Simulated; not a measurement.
## Geometry relaxation, with input and output: GeCl3

- system: GeCl3 (8 atoms in the cell)
- method: DFT PBE, scalar-relativistic, plane waves, PAW

The structure was made by swapping elements on the sites of another compound; it need not be a known phase. The run did not end well. It belongs to a series of runs on one base structure; here: BiF3 (D0_3) type (Fm-3m, No. 225); cell x2, atoms moved at random (sigma 0.05 Å) and cell strained at random (1.5 %), then relaxed without symmetry. Figures and captions count atoms from 1; the log counts them from 0 in places.

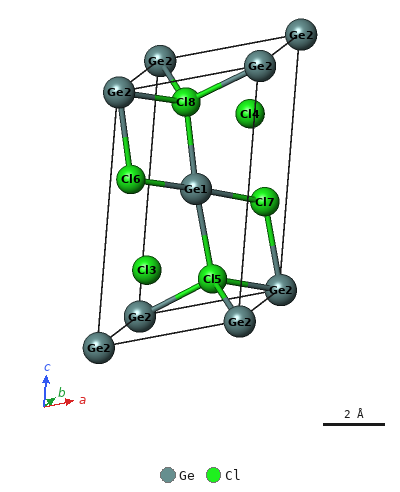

**Figure 1.** The structure as given in the input (ball-and-stick view of the cell of the calculation, set on other vectors, seen slightly off an axis; atoms are numbered from 1 in the order of the input).

**Input file**
```yaml
crystal:
  lattice:
    - [-3.4924207853, 0.0740659714, -3.4880895139]
    - [-3.4373014176, -3.3841027441, 0.0189466037]
    - [-7.0056361835, 3.4961894887, 3.4348181553]
  atoms:
    - { symbol: Ge, position: [0.4835200212, 0.5198691161, 0.5105003199] }
    - { symbol: Ge, position: [0.9924092266, 0.9961371925, 0.9974793299] }
    - { symbol: Cl, position: [0.2548563088, 0.2566588763, 0.2460995383] }
    - { symbol: Cl, position: [0.7727003063, 0.7327822509, 0.7419405816] }
    - { symbol: Cl, position: [0.6307890869, 0.6262123017, 0.1271825239] }
    - { symbol: Cl, position: [0.1256987087, 0.1323888846, 0.6304766405] }
    - { symbol: Cl, position: [0.8592222909, 0.882334852, 0.3732612841] }
    - { symbol: Cl, position: [0.3808040507, 0.3536165259, 0.8730597818] }
basis:
  ecutwfc: 420
kpoints:
  mp_grid: { grid: [6, 6, 6] }
hamiltonian:
  xc: pbe
scf:
  occupations: { method: gaussian, width: 0.1 }
output:
  forces: true
  stress: true
  eigenvalues: true
relax:
  adjacent_minimum: "off"
  f_tol: 0.015
  max_steps: 120
  cell: { stress_tol: 0.15 }
```

Machine: 1 thread of Intel Xeon (Granite Rapids), 192 GiB of memory available, shared host.

Command:
```bash
dft run input.yaml --threads 1 --pin off --max-ram 2560MiB --backend cpu --events-out ev --progress --plain --runs-dir out
```

**Output**
```
Engine: dft, x86_64-unknown-linux-gnu
Pseudopotentials: kind: paw
Pseudopotential: Ge, paw, valence charge 14, recommended cutoff 420 eV (normal), Ge.paw
Pseudopotential: Cl, paw, valence charge 7, recommended cutoff 420 eV (normal), Cl.paw
Functional definition: PBE
  parameter kappa = 0.804
  parameter beta = 0.06672455060314922
  exchange = pbe_x(kappa = kappa, mu = beta*pi^2/3)
  correlation = pbe_c(beta = beta)
Crystal: 8 atoms, lattice volume = 166.304 Å³
Basis set: ecut = 420 eV, 3247 PW (Γ), exchange–correlation on 72×72×120 points (8 copies of the dense FFT grid, shifted against one another)
Bands: 43, of which v1, the nominal top of the filled ones, is band 35 counted from 1 (34 counted from 0)
Symmetry: 1 space group operations
Space group: P1 (ITA 1), of the structure as read, at distance tolerance 5.5e-5 Å
k-points: 112 of 216 (time reversal used)
Non-local potential: Ge, projectors of the file, l = 0: 2, l = 1: 2, l = 2: 3, l = 3: 1
Non-local potential: Cl, projectors of the file, l = 0: 2, l = 1: 2, l = 2: 2
PAW form: soft (Blöchl's): semilocal exchange-correlation on the pseudo side does not see the compensation charge
PAW one-centre angular grid: Ge, 590 points (default); XC on 64 Gauss nodes
PAW one-centre angular grid: Cl, 110 points (default); XC on 64 Gauss nodes
Initial density: superposition of atomic densities (neutral atoms: chi_scale 0, normalization atom), corrected by the library's trained network
Initial wavefunctions: pseudopotential atomic-orbital guess
Functional: x = pbe(κ = 0.804, μ = 0.2195149727645171), c = pbe(β = 0.06672455060314922)
SCF iter   1: F=—  HF=-15066.982474 eV  |F-HF|=—  |Δ(HF+E_count)|=         —  Δρ=4.10e-3  dr2=4.85e-2  ethr=1.77e-3  ⟨swp⟩=7.5  Hψ=19061  notcnv=0  defer=68
preconditioner: auto → Kerker (q_TF=auto, 2.362 Å⁻¹)  [metal: Δε(μ)=0.004 eV  Ē_g=8.857 eV  σ=0.100 eV  W_gap=0.02  n_scr=34 (ndim 8)  ℏωp=20.4 eV  f_vac=0.000  D(μ)=13.15/eV (n_scr^D=140)]
SCF iter   2: F=—  HF=-15066.974702 eV  |F-HF|=—  |Δ(HF+E_count)|=   7.77e-3  Δρ=1.80e-3  dr2=1.12e-2  ethr=6.93e-5  ⟨swp⟩=1.6  Hψ=6006  notcnv=0  defer=83
SCF iter   3: F=—  HF=-15066.973939 eV  |F-HF|=—  |Δ(HF+E_count)|=   7.62e-4  Δρ=5.37e-4  dr2=8.43e-4  ethr=1.60e-5  ⟨swp⟩=2.0  Hψ=8660  notcnv=0  defer=83
SCF iter   4: F=—  HF=-15066.973738 eV  |F-HF|=—  |Δ(HF+E_count)|=   2.01e-4  Δρ=2.40e-4  dr2=1.93e-4  ethr=1.20e-6  ⟨swp⟩=2.0  Hψ=6613  notcnv=0  defer=83
SCF iter   5: F=—  HF=-15066.973738 eV  |F-HF|=—  |Δ(HF+E_count)|=   7.85e-8  Δρ=6.59e-5  dr2=1.55e-5  ethr=2.76e-7  ⟨swp⟩=2.0  Hψ=6880  notcnv=0  defer=83
SCF iter   6: F=—  HF=-15066.973747 eV  |F-HF|=—  |Δ(HF+E_count)|=   8.40e-6  Δρ=2.15e-5  dr2=2.29e-6  ethr=2.22e-8  ⟨swp⟩=3.0  Hψ=8666  notcnv=0  defer=83
SCF iter   7: F=—  HF=-15066.973747 eV  |F-HF|=—  |Δ(HF+E_count)|=   1.19e-7  Δρ=7.24e-6  dr2=2.58e-7  ethr=3.27e-9  ⟨swp⟩=2.6  Hψ=8465  notcnv=0  defer=83
SCF iter   8: F=-15066.973747 eV  HF=-15066.973747 eV  |F-HF|=1.28e-8  |Δ(HF+E_count)|=   3.63e-9  Δρ=2.15e-6  dr2=2.11e-8  ethr=1.43e-10  ⟨swp⟩=10.2  Hψ=18876  notcnv=0
SCF 1 converged in 8 iterations: F = -15066.973747 eV  dr2 = 2.11e-8
  greatest PAW one-centre occupation: 0.998 electrons in one spin orbital (limit 2), on the Ge atom at site 1 (counted from 0), in its partial waves of l = 2
relax step   1: F+E_penalty+E_count = -15066.97374672 eV  Δ(F+E_penalty+E_count) = +0.000e0 eV  max|allowed force component| = 1.923e-1 eV/Å  Δτ_max = 0.0000 Å  P = +0.802 GPa  Ω = 166.304 Å³  (8 SCF iters, dr2 threshold 1.00e-7 eV, accepted)
Crystal: 8 atoms, lattice volume = 169.953 Å³
Basis set: ecut = 420 eV, 3345 PW (Γ), exchange–correlation on 72×72×120 points (8 copies of the dense FFT grid, shifted against one another)
Initial density: handed on by an earlier stage of this run
Initial wavefunctions: those handed on with the density
iter 1 solved again at ethr=1.54e-4 eV; its pass at ethr=3.10e-3 eV (dr2=1.08e-1 eV) is discarded
SCF iter   1: F=—  HF=-15067.062226 eV  |F-HF|=—  |Δ(HF+E_count)|=         —  Δρ=6.05e-3  dr2=1.08e-1  ethr=1.54e-4  ⟨swp⟩=2.0  Hψ=22641  notcnv=0
preconditioner: auto → Kerker (q_TF=auto, 2.353 Å⁻¹)  [metal: Δε(μ)=0.001 eV  Ē_g=8.804 eV  σ=0.100 eV  W_gap=0.00  n_scr=36 (ndim 8)  ℏωp=20.1 eV  f_vac=0.000  D(μ)=13.48/eV (n_scr^D=140)]
SCF iter   2: F=—  HF=-15067.054089 eV  |F-HF|=—  |Δ(HF+E_count)|=   8.14e-3  Δρ=2.80e-3  dr2=2.67e-2  ethr=1.54e-4  ⟨swp⟩=1.0  Hψ=4817  notcnv=0
SCF iter   3: F=—  HF=-15067.051958 eV  |F-HF|=—  |Δ(HF+E_count)|=   2.13e-3  Δρ=4.48e-4  dr2=9.05e-4  ethr=3.81e-5  ⟨swp⟩=1.0  Hψ=4817  notcnv=0
SCF iter   4: F=—  HF=-15067.051950 eV  |F-HF|=—  |Δ(HF+E_count)|=   7.70e-6  Δρ=1.49e-4  dr2=7.52e-5  ethr=1.29e-6  ⟨swp⟩=2.0  Hψ=6831  notcnv=0
SCF iter   5: F=—  HF=-15067.051937 eV  |F-HF|=—  |Δ(HF+E_count)|=   1.35e-5  Δρ=7.30e-5  dr2=1.44e-5  ethr=1.07e-7  ⟨swp⟩=2.0  Hψ=6589  notcnv=0
SCF iter   6: F=—  HF=-15067.051933 eV  |F-HF|=—  |Δ(HF+E_count)|=   4.01e-6  Δρ=3.10e-5  dr2=2.45e-6  ethr=2.06e-8  ⟨swp⟩=2.1  Hψ=8059  notcnv=0
SCF iter   7: F=-15067.051933 eV  HF=-15067.051933 eV  |F-HF|=8.78e-8  |Δ(HF+E_count)|=   3.48e-7  Δρ=1.11e-5  dr2=3.36e-7  ethr=1.14e-9  ⟨swp⟩=6.5  Hψ=19475  notcnv=0
SCF 2 converged in 7 iterations: F = -15067.051933 eV  dr2 = 3.36e-7
  greatest PAW one-centre occupation: 0.998 electrons in one spin orbital (limit 2), on the Ge atom at site 0 (counted from 0), in its partial waves of l = 2
relax step   2: F+E_penalty+E_count = -15067.05193290 eV  Δ(F+E_penalty+E_count) = -7.819e-2 eV  max|allowed force component| = 3.518e-1 eV/Å  Δτ_max = 0.0642 Å  P = -0.020 GPa  Ω = 169.953 Å³  energy of the carried Pulay correction = -1.711e-4 eV  (7 SCF iters, dr2 threshold 8.00e-7 eV, accepted)
Crystal: 8 atoms, lattice volume = 171.244 Å³
Basis set: ecut = 420 eV, 3369 PW (Γ), exchange–correlation on 72×72×120 points (8 copies of the dense FFT grid, shifted against one another)
iter 1 solved again at ethr=5.52e-4 eV; its pass at ethr=3.10e-3 eV (dr2=3.86e-1 eV) is discarded
SCF iter   1: F=—  HF=-15067.259784 eV  |F-HF|=—  |Δ(HF+E_count)|=         —  Δρ=1.04e-2  dr2=3.86e-1  ethr=5.52e-4  ⟨swp⟩=2.2  Hψ=23009  notcnv=0
preconditioner: auto → Kerker (q_TF=auto, 2.350 Å⁻¹)  [metal: Δε(μ)=0.001 eV  Ē_g=8.843 eV  σ=0.100 eV  W_gap=0.01  n_scr=36 (ndim 8)  ℏωp=20.1 eV  f_vac=0.000  D(μ)=12.43/eV (n_scr^D=134)]
SCF iter   2: F=—  HF=-15067.234838 eV  |F-HF|=—  |Δ(HF+E_count)|=   2.49e-2  Δρ=4.86e-3  dr2=9.47e-2  ethr=5.51e-4  ⟨swp⟩=2.0  Hψ=5488  notcnv=0
SCF iter   3: F=—  HF=-15067.228404 eV  |F-HF|=—  |Δ(HF+E_count)|=   6.43e-3  Δρ=7.24e-4  dr2=2.71e-3  ethr=1.35e-4  ⟨swp⟩=2.0  Hψ=5488  notcnv=0
SCF iter   4: F=—  HF=-15067.228338 eV  |F-HF|=—  |Δ(HF+E_count)|=   6.61e-5  Δρ=2.83e-4  dr2=4.08e-4  ethr=3.86e-6  ⟨swp⟩=2.0  Hψ=5975  notcnv=0
SCF iter   5: F=—  HF=-15067.228253 eV  |F-HF|=—  |Δ(HF+E_count)|=   8.45e-5  Δρ=1.30e-4  dr2=8.46e-5  ethr=5.83e-7  ⟨swp⟩=2.0  Hψ=5936  notcnv=0
SCF iter   6: F=—  HF=-15067.228245 eV  |F-HF|=—  |Δ(HF+E_count)|=   7.78e-6  Δρ=6.02e-5  dr2=1.26e-5  ethr=1.21e-7  ⟨swp⟩=3.0  Hψ=9309  notcnv=0
SCF iter   7: F=—  HF=-15067.228246 eV  |F-HF|=—  |Δ(HF+E_count)|=   8.98e-7  Δρ=2.12e-5  dr2=1.56e-6  ethr=1.80e-8  ⟨swp⟩=2.5  Hψ=7681  notcnv=0
SCF iter   8: F=-15067.228246 eV  HF=-15067.228246 eV  |F-HF|=5.40e-8  |Δ(HF+E_count)|=   1.06e-7  Δρ=5.91e-6  dr2=1.18e-7  ethr=1.14e-9  ⟨swp⟩=6.4  Hψ=19142  notcnv=0
SCF 3 converged in 8 iterations: F = -15067.228246 eV  dr2 = 1.18e-7
relax step   3: F+E_penalty+E_count = -15067.22824621 eV  Δ(F+E_penalty+E_count) = -1.763e-1 eV  max|allowed force component| = 5.649e-1 eV/Å  Δτ_max = 0.1099 Å  P = +0.099 GPa  Ω = 171.244 Å³  energy of the carried Pulay correction = -2.308e-4 eV  (8 SCF iters, dr2 threshold 8.00e-7 eV, accepted)
Crystal: 8 atoms, lattice volume = 172.484 Å³
Basis set: ecut = 420 eV, 3383 PW (Γ), exchange–correlation on 72×72×120 points (8 copies of the dense FFT grid, shifted against one another)
iter 1 solved again at ethr=9.18e-4 eV; its pass at ethr=3.10e-3 eV (dr2=6.42e-1 eV) is discarded
SCF iter   1: F=—  HF=-15067.707918 eV  |F-HF|=—  |Δ(HF+E_count)|=         —  Δρ=1.50e-2  dr2=6.54e-1  ethr=9.18e-4  ⟨swp⟩=1.8  Hψ=23226  notcnv=0
preconditioner: auto → Kerker (q_TF=auto, 2.348 Å⁻¹)  [metal: Δε(μ)=0.002 eV  Ē_g=9.065 eV  σ=0.100 eV  W_gap=0.01  n_scr=36 (ndim 8)  ℏωp=20.0 eV  f_vac=0.000  D(μ)=10.98/eV (n_scr^D=116)]
SCF iter   2: F=—  HF=-15067.650578 eV  |F-HF|=—  |Δ(HF+E_count)|=   5.73e-2  Δρ=7.17e-3  dr2=1.58e-1  ethr=9.18e-4  ⟨swp⟩=2.0  Hψ=5494  notcnv=0
SCF iter   3: F=—  HF=-15067.634001 eV  |F-HF|=—  |Δ(HF+E_count)|=   1.66e-2  Δρ=1.39e-3  dr2=8.58e-3  ethr=2.26e-4  ⟨swp⟩=2.1  Hψ=8638  notcnv=0
SCF iter   4: F=—  HF=-15067.632877 eV  |F-HF|=—  |Δ(HF+E_count)|=   1.12e-3  Δρ=5.86e-4  dr2=1.65e-3  ethr=1.23e-5  ⟨swp⟩=2.0  Hψ=6828  notcnv=0
SCF iter   5: F=—  HF=-15067.632504 eV  |F-HF|=—  |Δ(HF+E_count)|=   3.72e-4  Δρ=2.44e-4  dr2=2.62e-4  ethr=2.36e-6  ⟨swp⟩=2.0  Hψ=5936  notcnv=0
SCF iter   6: F=—  HF=-15067.632487 eV  |F-HF|=—  |Δ(HF+E_count)|=   1.76e-5  Δρ=8.95e-5  dr2=1.98e-5  ethr=3.74e-7  ⟨swp⟩=2.8  Hψ=8888  notcnv=0
SCF iter   7: F=—  HF=-15067.632491 eV  |F-HF|=—  |Δ(HF+E_count)|=   4.46e-6  Δρ=3.20e-5  dr2=2.87e-6  ethr=2.82e-8  ⟨swp⟩=2.4  Hψ=8525  notcnv=0
```

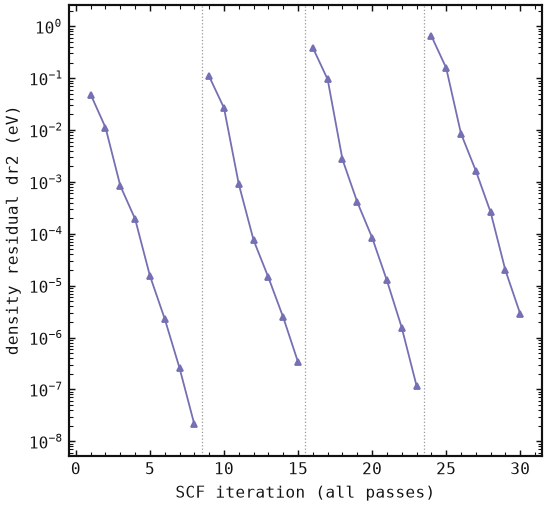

**Figure 2.** Convergence of the self-consistent field: density residual dr2 against the SCF iteration. Dotted lines part the SCF passes that the log prints in full.

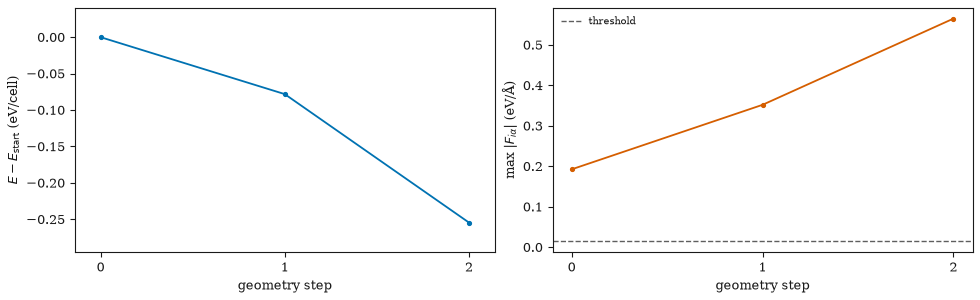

**Figure 3.** Progress of the relaxation, step by step (the first geometry is step 0 here and step 1 in the log).

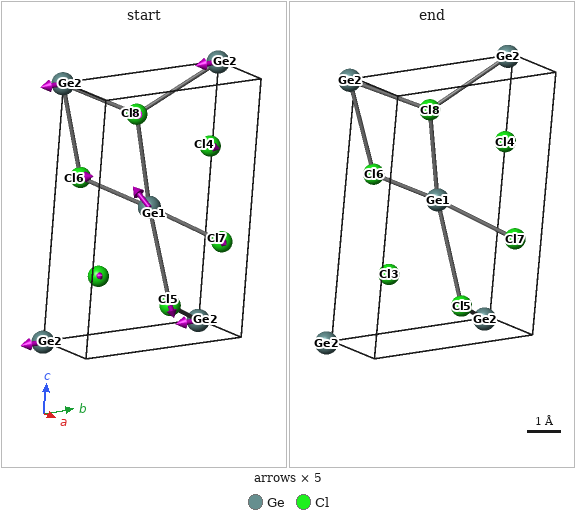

**Figure 4.** Before (left) and after (right) the relaxation, at one scale (ball-and-stick view of the cell of the calculation, set on other vectors, seen slightly off an axis). The pink arrows give the displacements (without the part carried along by the change of the cell), magnified 5 times. The run was cut off at its time limit before the relaxation converged, so the last structure is only a point on the way. After 2 geometry steps the energy has fallen by 0.254 eV per cell of the calculation. The largest force component goes from 0.19 to 0.56 eV/Å. Pressure: 0.80 GPa at the start and 0.10 GPa at the end. The largest move relative to the cell is that of Ge1, 0.17 Å. By element the largest moves are Ge 0.17 Å, Cl 0.09 Å. The drawn cell changes as follows: a 4.824 → 4.811 Å (−0.3 %), b 4.926 → 5.019 Å (+1.9 %), c 8.470 → 8.592 Å (+1.4 %), α 73.3° → 72.3°, β 74.4° → 74.7°, γ 60.8° → 61.1°; the volume changes by +3.0 %. Among the contacts that change: Ge1–Cl5 3.075 → 3.326 Å, Ge1–Cl6 2.914 → 2.699 Å, Ge1–Cl7 3.085 → 3.290 Å, Ge2–Cl5 3.123 → 3.327 Å. Among the angles that change: Ge1–Cl7–Ge2 110.9° → 117.9°, Ge1–Cl6–Ge2 107.8° → 101.7°, Ge2–Cl8–Ge2 107.0° → 101.4°. The space group stays P1 (No. 1). (Atoms are counted from 1 in the order of the input.)

**Trajectory as extended XYZ (Å, eV, eV/Å), 3 frames, from step=1 to step=3**
```
8
Lattice="-3.4924 0.0741 -3.4881 -3.4373 -3.3841 0.0189 -7.0056 3.4962 3.4348" Properties=species:S:1:pos:R:3:forces:R:3 step=1 energy=-15066.97375 pressure_GPa=0.80
Ge   -7.0520    0.0613    0.0768   -0.1755  -0.0510   0.1923
Ge  -13.8779    0.1898   -0.0166    0.0726  -0.0085   0.1853
Cl   -3.4964    0.0107   -0.0388    0.0096   0.0499   0.0157
Cl  -10.4152    0.1714   -0.1329   -0.0214  -0.0066   0.0387
Cl   -5.2465   -1.6278   -1.7515    0.0415  -0.0791  -0.1249
Cl   -5.3109    1.7656    1.7296    0.1273   0.1264  -0.1109
Cl   -8.6485   -1.6173   -1.6982    0.0152   0.0060  -0.0539
Cl   -8.6618    1.8839    1.6772   -0.0691  -0.0370  -0.1422
8
Lattice="-3.5242 0.1093 -3.5127 -3.4386 -3.3942 0.0231 -7.0717 3.5667 3.4275" Properties=species:S:1:pos:R:3:forces:R:3 step=2 energy=-15067.05193 pressure_GPa=-0.02
Ge   -7.1457    0.1008    0.1097   -0.3400  -0.1004   0.3518
Ge  -13.9571    0.2698   -0.0009    0.1450  -0.0222   0.3136
Cl   -3.5154    0.0461   -0.0466   -0.0078   0.0577  -0.0240
Cl  -10.4902    0.2518   -0.1646    0.0175   0.0124  -0.1006
Cl   -5.2556   -1.6221   -1.7887    0.0035  -0.0975  -0.1892
Cl   -5.3417    1.8414    1.7021    0.1308   0.1850  -0.1691
Cl   -8.6990   -1.5697   -1.7260    0.0867   0.0622  -0.0578
Cl   -8.7508    1.9500    1.6353   -0.0356  -0.0972  -0.1248
8
Lattice="-3.5379 0.1523 -3.5279 -3.4212 -3.3816 0.0342 -7.1039 3.6110 3.4051" Properties=species:S:1:pos:R:3:forces:R:3 step=3 energy=-15067.22825 pressure_GPa=0.10
Ge   -7.2419    0.1422    0.1698   -0.5497  -0.1665   0.5649
Ge  -13.9411    0.3389    0.0569    0.2315  -0.0200   0.5180
Cl   -3.5168    0.0935   -0.0640   -0.0225   0.0946  -0.0803
Cl  -10.5080    0.3315   -0.2353    0.0494   0.0027  -0.2020
Cl   -5.2316   -1.6018   -1.8243   -0.0290  -0.1656  -0.2653
Cl   -5.3677    1.9120    1.6505    0.2007   0.2849  -0.2463
Cl   -8.6848   -1.4887   -1.7570    0.1855   0.0814  -0.0888
Cl   -8.7915    1.9900    1.6048   -0.0659  -0.1116  -0.2003
```

**Outcome**

```json
{"quantity": "outcome", "value": "stopped at the time limit"}
{"quantity": "space group (tolerance 0.01 Å)", "value": "P1 (1)"}
{"quantity": "final cell", "value": "a = 4.999 Å, b = 4.811 Å, c = 8.666 Å, α = 72.97°, β = 71.60°, γ = 61.52°"}
{"quantity": "wall time", "value": "2.3 min"}
{"quantity": "peak memory", "value": "0.82 GiB"}
```

**Diagnosis**

The run was cut off by its time limit, so the output is incomplete.
